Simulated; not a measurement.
**C$_{2}$H$_{9}$AlO: geometry relaxation (part 2 of 2)**

The same run, continued: C$_{2}$H$_{9}$AlO; RKS PBE0-D4/def2-TZVP. The geometry is a transition state displaced along its imaginary mode. The reaction was set up to form Al1–C7 and O2–H6 and to break Al1–O2 and H6–C7 (atoms counted from 1 in the order of the input); sticks are drawn by distance alone.

Geometry of the input (Å):
```
Al -0.9368  -0.1767  0.9125
O  0.5217  0.8148  0.4986
C  0.5251  1.8615  -0.4318
H  -1.0135  -0.7237  2.4099
H  -2.2206  0.1650  0.0430
H  0.5000  -0.5941  0.0177
C  0.2754  -1.6566  -0.2427
H  1.5534  2.1493  -0.6695
H  0.0105  2.7393  -0.0184
H  0.0228  1.5922  -1.3755
H  0.9965  -2.2103  0.3155
H  -0.7152  -2.2218  -0.1415
H  0.4807  -1.7390  -1.3179
```

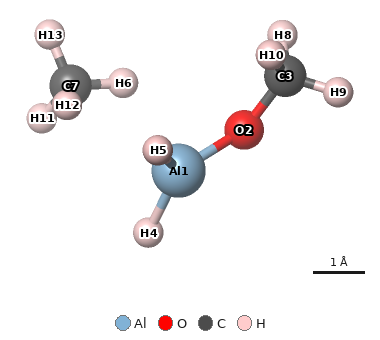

The geometry at step 15 of the log (ball-and-stick view, seen at a tilt; atoms are numbered from 1 in the order of the input).

Trajectory as extended XYZ, continued:
```
13
Properties=species:S:1:pos:R:3:forces:R:3 step=7 energy=-10859.34257
Al   -0.9792    0.1844    1.0122    0.1789   0.0746  -0.0739
O     0.2654    1.2983    0.7096   -0.0829   0.0461  -0.0832
C     0.4425    2.1971   -0.3498    0.0151   0.0804  -0.0126
H    -0.8808   -0.6163    2.3524    0.0011  -0.0804   0.1663
H    -2.1929    0.1225    0.0103   -0.1241  -0.0036  -0.0841
H     0.7836   -1.1043   -0.2602    0.0618   0.1279  -0.0015
C     0.3688   -2.1073   -0.3576   -0.1854  -0.1567   0.0352
H     1.5139    2.3412   -0.5401   -0.0928  -0.0263   0.0223
H     0.0104    3.1796   -0.1078    0.0711  -0.1182  -0.0283
H    -0.0226    1.8491   -1.2854    0.0298   0.0281   0.0956
H     0.9112   -2.7760    0.3098   -0.0137   0.0085  -0.0283
H    -0.6983   -2.1397   -0.0995    0.1472   0.0043  -0.0555
H     0.4781   -2.4287   -1.3941   -0.0059   0.0154   0.0480
13
Properties=species:S:1:pos:R:3:forces:R:3 step=8 energy=-10859.35047
Al   -0.9823    0.1707    1.0137   -0.0906  -0.0347  -0.0066
O     0.2175    1.3235    0.7109    0.0514   0.0152  -0.0113
C     0.4394    2.1955   -0.3584   -0.0485   0.0140  -0.0082
H    -0.8822   -0.6361    2.3652    0.0298   0.0196   0.0120
H    -2.2239    0.0875    0.0266    0.0309  -0.0060  -0.0001
H     0.8289   -1.1034   -0.2250   -0.0033   0.0029   0.0019
C     0.3800   -2.0928   -0.3538    0.0042  -0.0055   0.0056
H     1.5113    2.2681   -0.5689    0.0098  -0.0233   0.0141
H     0.0775    3.2022   -0.1197    0.0170  -0.0080   0.0014
H    -0.0643    1.8684   -1.2779    0.0001   0.0215   0.0007
H     0.8850   -2.7957    0.3065   -0.0075   0.0034   0.0009
H    -0.6897   -2.0959   -0.1251    0.0059  -0.0020  -0.0087
H     0.5027   -2.3922   -1.3940    0.0007   0.0030  -0.0017
13
Properties=species:S:1:pos:R:3:forces:R:3 step=9 energy=-10859.35360
Al   -0.9933    0.1658    1.0150   -0.0273  -0.0122  -0.0167
O     0.2090    1.3141    0.6964   -0.0041  -0.0007   0.0262
C     0.4342    2.1943   -0.3645   -0.0001   0.0398  -0.0395
H    -0.8771   -0.6294    2.3748    0.0126   0.0307  -0.0214
H    -2.2358    0.0727    0.0290    0.0299  -0.0038   0.0166
H     0.8310   -1.0984   -0.1902   -0.0322  -0.0619  -0.0138
C     0.3877   -2.0881   -0.3498    0.0451   0.0087  -0.0043
H     1.5025    2.2104   -0.6166   -0.0874  -0.0065   0.0108
H     0.1395    3.2166   -0.0904    0.0363  -0.0899  -0.0212
H    -0.1256    1.9132   -1.2689    0.0377   0.0447   0.0457
H     0.8636   -2.7999    0.3234   -0.0118   0.0196  -0.0129
H    -0.6910   -2.0955   -0.1702   -0.0049   0.0160   0.0041
H     0.5552   -2.3760   -1.3879    0.0063   0.0155   0.0264
13
Properties=species:S:1:pos:R:3:forces:R:3 step=10 energy=-10859.35425
Al   -1.0072    0.1583    1.0091    0.0277   0.0021  -0.0181
O     0.1955    1.3021    0.6771   -0.0302   0.0224   0.0342
C     0.4236    2.1976   -0.3691    0.0328   0.1148  -0.1152
H    -0.8730   -0.6201    2.3768   -0.0047   0.0183  -0.0259
H    -2.2505    0.0517    0.0277    0.0118  -0.0003   0.0144
H     0.8616   -1.1088   -0.1618   -0.0538  -0.0655  -0.0076
C     0.4021   -2.0873   -0.3432    0.0468  -0.0121   0.0015
H     1.4785    2.1389   -0.6851   -0.2422   0.0330   0.0305
H     0.2261    3.2340   -0.0433    0.0591  -0.2580  -0.0867
H    -0.2132    1.9899   -1.2483    0.1459   0.0746   0.1660
H     0.8268   -2.8115    0.3532   -0.0365   0.0472  -0.0534
H    -0.6863   -2.0676   -0.2198    0.0545   0.0154  -0.0038
H     0.6159   -2.3775   -1.3734   -0.0110   0.0079   0.0642
13
Properties=species:S:1:pos:R:3:forces:R:3 step=11 energy=-10859.35801
Al   -1.0045    0.1606    1.0061   -0.0002  -0.0313  -0.0170
O     0.2012    1.2995    0.6748   -0.0101   0.0321   0.0317
C     0.4215    2.2003   -0.3684    0.0150   0.0169  -0.0337
H    -0.8743   -0.6215    2.3712   -0.0013   0.0165  -0.0150
H    -2.2473    0.0548    0.0237    0.0126   0.0056   0.0136
H     0.8621   -1.1138   -0.1601   -0.0250  -0.0270  -0.0040
C     0.4035   -2.0912   -0.3414    0.0312   0.0111   0.0066
H     1.4657    2.1417   -0.6988   -0.0499  -0.0002   0.0011
H     0.2345    3.2291   -0.0365    0.0138  -0.0472  -0.0047
H    -0.2220    2.0052   -1.2378    0.0192   0.0156   0.0244
H     0.8205   -2.8124    0.3597   -0.0081   0.0032  -0.0115
H    -0.6840   -2.0674   -0.2252    0.0022   0.0103  -0.0017
H     0.6232   -2.3852   -1.3674    0.0008  -0.0056   0.0102
13
Properties=species:S:1:pos:R:3:forces:R:3 step=12 energy=-10859.35945
Al   -0.9919    0.1557    0.9972   -0.0352   0.0297   0.0177
O     0.1957    1.3152    0.6758    0.0161   0.0068   0.0094
C     0.4120    2.2176   -0.3668    0.0080  -0.0064  -0.0205
H    -0.8631   -0.6122    2.3680    0.0135  -0.0209  -0.0025
H    -2.2403    0.0540    0.0246    0.0052  -0.0156  -0.0171
H     0.8754   -1.1390   -0.1518    0.0081   0.0075  -0.0030
C     0.4073   -2.1092   -0.3408   -0.0279  -0.0217   0.0127
H     1.4447    2.1368   -0.7244   -0.0143   0.0009  -0.0048
H     0.2586    3.2461   -0.0213    0.0068  -0.0096   0.0013
H    -0.2567    2.0458   -1.2211   -0.0001   0.0083   0.0116
H     0.7847   -2.8323    0.3809   -0.0102   0.0169  -0.0206
H    -0.6841   -2.0618   -0.2639    0.0337  -0.0012  -0.0089
H     0.6576   -2.4169   -1.3562   -0.0035   0.0054   0.0246
13
Properties=species:S:1:pos:R:3:forces:R:3 step=13 energy=-10859.36065
Al   -0.9918    0.1532    0.9928   -0.0277  -0.0001   0.0025
O     0.1917    1.3146    0.6674    0.0259   0.0125   0.0062
C     0.4000    2.2261   -0.3684   -0.0015   0.0451  -0.0712
H    -0.8520   -0.6195    2.3595    0.0071  -0.0171   0.0043
H    -2.2384    0.0404    0.0188   -0.0020  -0.0020  -0.0092
H     0.9041   -1.1541   -0.1345   -0.0010  -0.0003   0.0062
C     0.4169   -2.1128   -0.3349   -0.0787  -0.0786   0.0345
H     1.4056    2.0935   -0.7916   -0.1080   0.0230   0.0324
H     0.3279    3.2542    0.0122    0.0194  -0.0923  -0.0583
H    -0.3311    2.1139   -1.1853    0.0844   0.0251   0.0891
H     0.7281   -2.8385    0.4199   -0.0396   0.0897  -0.1004
H    -0.6785   -2.0274   -0.3249    0.1505  -0.0153  -0.0110
H     0.7176   -2.4437   -1.3309   -0.0290   0.0103   0.0750
13
Properties=species:S:1:pos:R:3:forces:R:3 step=14 energy=-10859.36240
Al   -0.9924    0.1526    0.9934   -0.0159  -0.0101  -0.0047
O     0.1950    1.3097    0.6661    0.0165   0.0241   0.0079
C     0.3965    2.2249   -0.3681   -0.0019   0.0048  -0.0388
H    -0.8504   -0.6257    2.3567    0.0038  -0.0128   0.0047
H    -2.2381    0.0425    0.0181   -0.0067   0.0016  -0.0052
H     0.9105   -1.1540   -0.1343    0.0032   0.0078   0.0012
C     0.4196   -2.1104   -0.3341   -0.0490  -0.0490   0.0210
H     1.3902    2.0827   -0.8101   -0.0349   0.0069   0.0101
H     0.3458    3.2499    0.0174    0.0089  -0.0235  -0.0163
H    -0.3482    2.1285   -1.1714    0.0277   0.0063   0.0389
H     0.7098   -2.8298    0.4321   -0.0171   0.0435  -0.0546
H    -0.6730   -2.0160   -0.3459    0.0820  -0.0067  -0.0083
H     0.7349   -2.4550   -1.3200   -0.0163   0.0070   0.0441
13
Properties=species:S:1:pos:R:3:forces:R:3 step=15 energy=-10859.36361
Al   -0.9921    0.1503    0.9905   -0.0129  -0.0092   0.0048
O     0.1934    1.3118    0.6692    0.0118   0.0155   0.0047
C     0.3905    2.2259   -0.3672   -0.0005  -0.0055  -0.0211
H    -0.8465   -0.6389    2.3480    0.0014  -0.0053  -0.0022
H    -2.2403    0.0474    0.0169   -0.0005   0.0008  -0.0029
H     0.9253   -1.1572   -0.1347    0.0044   0.0051   0.0026
C     0.4247   -2.1091   -0.3318   -0.0112  -0.0158   0.0031
H     1.3671    2.0609   -0.8369   -0.0128   0.0019   0.0031
H     0.3768    3.2495    0.0228    0.0044  -0.0050  -0.0033
H    -0.3775    2.1520   -1.1494    0.0079   0.0030   0.0156
H     0.6840   -2.8214    0.4499   -0.0057   0.0155  -0.0142
H    -0.6636   -1.9970   -0.3741    0.0196  -0.0044  -0.0048
H     0.7582   -2.4742   -1.3033   -0.0060   0.0035   0.0146
13
Properties=species:S:1:pos:R:3:forces:R:3 step=16 energy=-10859.36405
Al   -0.9943    0.1456    0.9913   -0.0002  -0.0140  -0.0034
O     0.1925    1.3086    0.6746    0.0044   0.0081  -0.0016
C     0.3814    2.2189   -0.3672    0.0166   0.0442  -0.0461
H    -0.8429   -0.6629    2.3372   -0.0033   0.0063  -0.0025
H    -2.2445    0.0557    0.0183    0.0009   0.0026   0.0046
H     0.9369   -1.1472   -0.1324    0.0029  -0.0014  -0.0009
C     0.4338   -2.0979   -0.3296   -0.0289  -0.0486  -0.0190
H     1.3221    2.0048   -0.8940   -0.0969   0.0280   0.0437
H     0.4459    3.2401    0.0321   -0.0038  -0.0910  -0.0521
H    -0.4356    2.1926   -1.1051    0.0795   0.0141   0.0587
H     0.6383   -2.7923    0.4854   -0.0152   0.0388  -0.0479
H    -0.6496   -1.9701   -0.4392    0.0663  -0.0089   0.0086
H     0.8161   -2.4961   -1.2714   -0.0223   0.0217   0.0578
13
Properties=species:S:1:pos:R:3:forces:R:3 step=17 energy=-10859.36474
Al   -0.9944    0.1442    0.9917   -0.0015  -0.0006   0.0021
O     0.1923    1.3073    0.6750    0.0016   0.0073  -0.0011
C     0.3806    2.2180   -0.3666    0.0060   0.0076  -0.0186
H    -0.8456   -0.6604    2.3400    0.0004   0.0001  -0.0030
H    -2.2459    0.0561    0.0206    0.0006  -0.0010  -0.0001
H     0.9486   -1.1514   -0.1373   -0.0046  -0.0024   0.0011
C     0.4353   -2.0973   -0.3312    0.0041  -0.0101  -0.0010
H     1.3212    2.0079   -0.8901   -0.0260   0.0059   0.0115
H     0.4404    3.2380    0.0298   -0.0003  -0.0234  -0.0098
H    -0.4317    2.1894   -1.1063    0.0194   0.0027   0.0190
H     0.6338   -2.7911    0.4842   -0.0047   0.0112  -0.0152
H    -0.6457   -1.9591   -0.4383    0.0158  -0.0026  -0.0030
H     0.8112   -2.5015   -1.2714   -0.0108   0.0053   0.0181
13
Properties=species:S:1:pos:R:3:forces:R:3 step=18 energy=-10859.36488
Al   -0.9945    0.1436    0.9918    0.0009   0.0011   0.0010
O     0.1913    1.3084    0.6768   -0.0007  -0.0005   0.0004
C     0.3793    2.2171   -0.3665   -0.0004   0.0003  -0.0019
H    -0.8447   -0.6626    2.3388   -0.0005  -0.0004  -0.0006
H    -2.2456    0.0552    0.0201    0.0007  -0.0001   0.0003
H     0.9503   -1.1507   -0.1351    0.0000  -0.0003   0.0005
C     0.4366   -2.0958   -0.3309    0.0012   0.0013   0.0002
H     1.3129    1.9994   -0.8976   -0.0009  -0.0016  -0.0001
H     0.4510    3.2358    0.0290    0.0012  -0.0006   0.0006
H    -0.4387    2.1958   -1.0989   -0.0009   0.0002   0.0005
H     0.6263   -2.7882    0.4870   -0.0006   0.0003   0.0000
H    -0.6426   -1.9550   -0.4478    0.0001   0.0001  -0.0016
H     0.8185   -2.5032   -1.2667    0.0001   0.0001   0.0007
13
Properties=species:S:1:pos:R:3:forces:R:3 step=19 energy=-10859.36500
Al   -0.9958    0.1417    0.9931    0.0007   0.0065   0.0022
O     0.1900    1.3070    0.6787   -0.0028  -0.0041  -0.0011
C     0.3760    2.2136   -0.3669    0.0020   0.0020  -0.0007
H    -0.8464   -0.6658    2.3392    0.0009  -0.0017  -0.0005
H    -2.2480    0.0566    0.0226    0.0011  -0.0015  -0.0006
H     0.9597   -1.1502   -0.1311   -0.0016  -0.0011   0.0010
C     0.4407   -2.0915   -0.3312    0.0005   0.0020   0.0027
H     1.2968    1.9808   -0.9142   -0.0038   0.0006   0.0013
H     0.4718    3.2303    0.0289   -0.0001  -0.0038  -0.0021
H    -0.4546    2.2071   -1.0855    0.0022   0.0008   0.0015
H     0.6096   -2.7821    0.4929   -0.0010   0.0017  -0.0034
H    -0.6349   -1.9407   -0.4681    0.0031  -0.0006  -0.0009
H     0.8350   -2.5070   -1.2583   -0.0010  -0.0009   0.0008
13
Properties=species:S:1:pos:R:3:forces:R:3 step=20 energy=-10859.36495 accepted=F
Al   -1.0000    0.1423    0.9975    0.0152  -0.0122  -0.0129
O     0.1900    1.3021    0.6784   -0.0094   0.0055   0.0021
C     0.3733    2.2077   -0.3687    0.0036   0.0052  -0.0056
H    -0.8472   -0.6705    2.3402   -0.0037   0.0056   0.0034
H    -2.2503    0.0552    0.0248   -0.0047   0.0057   0.0056
H     0.9683   -1.1480   -0.1200   -0.0062  -0.0049   0.0001
C     0.4446   -2.0844   -0.3308    0.0018  -0.0035  -0.0006
H     1.2805    1.9605   -0.9328   -0.0114   0.0033   0.0065
H     0.4934    3.2218    0.0278   -0.0013  -0.0098  -0.0059
H    -0.4699    2.2171   -1.0728    0.0108  -0.0002   0.0078
H     0.5916   -2.7777    0.4956   -0.0016   0.0052  -0.0094
H    -0.6269   -1.9233   -0.4882    0.0116  -0.0002   0.0015
H     0.8525   -2.5029   -1.2509   -0.0045   0.0003   0.0073
13
Properties=species:S:1:pos:R:3:forces:R:3 step=21 energy=-10859.36503
Al   -0.9966    0.1417    0.9954   -0.0003   0.0026   0.0008
O     0.1888    1.3070    0.6799   -0.0016  -0.0019  -0.0018
C     0.3744    2.2112   -0.3680    0.0015   0.0007  -0.0012
H    -0.8459   -0.6673    2.3405    0.0008   0.0000  -0.0001
H    -2.2491    0.0564    0.0253   -0.0001  -0.0009  -0.0003
H     0.9636   -1.1505   -0.1229    0.0013  -0.0003  -0.0002
C     0.4427   -2.0888   -0.3314   -0.0028  -0.0021  -0.0014
H     1.2888    1.9704   -0.9223   -0.0025   0.0009   0.0015
H     0.4817    3.2273    0.0264   -0.0003  -0.0025  -0.0011
H    -0.4618    2.2112   -1.0800    0.0020   0.0003   0.0021
H     0.5986   -2.7825    0.4926   -0.0007   0.0016  -0.0018
H    -0.6305   -1.9322   -0.4805    0.0027  -0.0002   0.0008
H     0.8452   -2.5041   -1.2550    0.0000   0.0019   0.0027
13
Properties=species:S:1:pos:R:3:forces:R:3 step=22 energy=-10859.36504
Al   -0.9986    0.1417    0.9972    0.0026  -0.0015  -0.0006
O     0.1880    1.3052    0.6797   -0.0017   0.0003  -0.0010
C     0.3731    2.2083   -0.3692    0.0005   0.0010   0.0006
H    -0.8465   -0.6676    2.3420   -0.0004   0.0007   0.0004
H    -2.2516    0.0560    0.0278   -0.0008   0.0004   0.0006
H     0.9711   -1.1520   -0.1156   -0.0024  -0.0018   0.0005
C     0.4449   -2.0858   -0.3314    0.0026   0.0017   0.0021
H     1.2828    1.9622   -0.9289   -0.0015   0.0005   0.0010
H     0.4888    3.2236    0.0248    0.0000  -0.0013  -0.0011
H    -0.4672    2.2136   -1.0762    0.0015   0.0003   0.0002
H     0.5897   -2.7837    0.4911   -0.0009   0.0011  -0.0016
H    -0.6259   -1.9208   -0.4880    0.0011  -0.0003  -0.0003
H     0.8515   -2.5006   -1.2534   -0.0007  -0.0010  -0.0009
```

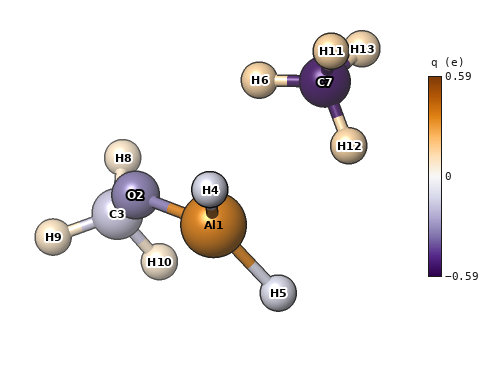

Mulliken charges, as the colour of each atom (ball-and-stick view, seen at a tilt; atoms are numbered from 1 in the order of the input). By element: Al +0.38, O −0.36, C −0.56 to −0.20 and H −0.12 to +0.16 e.

Key numbers:

- outcome: converged
- total energy: −10859.3651 eV
- mean-field energy: −10859.2011 eV
- dispersion energy: −0.1639 eV
- SCF solution under orbital rotations: stable
- largest force (length of the vector) at the end: 0.004 eV/Å
- dipole moment: 1.30 D
- hardware: 4 threads of Arm Neoverse N1, 23 GiB of memory available, shared host
- wall time: 85 s (CPU time 5.3 min)
- peak memory: 0.43 GiB
